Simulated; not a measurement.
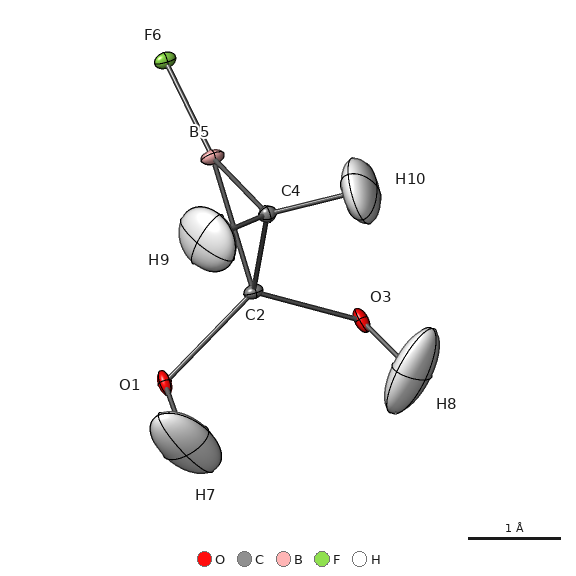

Displacement ellipsoids at the 50 % level, enlarged 1.5 times, from the internal vibrations of the free molecule (harmonic, no overall translation or rotation; no half-axis is drawn under 0.075 Å). Vibrations computed with RKS PBE0-D4/def2-TZVP. Temperature: 0 K (zero-point motion alone).

Give the displacement parameters, one line for each set of equivalent atoms.

| atom | U_eq (Å²) | rms amplitudes (Å) |
| --- | --- | --- |
| O1, O3 | 0.0021 | 0.032, 0.034, 0.064 |
| C2 | 0.0017 | 0.033, 0.040, 0.048 |
| C4 | 0.0018 | 0.041, 0.042, 0.043 |
| B5 | 0.0021 | 0.034, 0.044, 0.058 |
| F6 | 0.0017 | 0.026, 0.038, 0.054 |
| H7, H8 | 0.0254 | 0.084, 0.129, 0.229 |
| H9, H10 | 0.0186 | 0.081, 0.147, 0.166 |

Run time: the PBE0-D4/def2-TZVP vibrational analysis behind this (10 atoms in its input) took 1.8 min (wall time) on 4 threads (processor not recorded). The program was a development build.
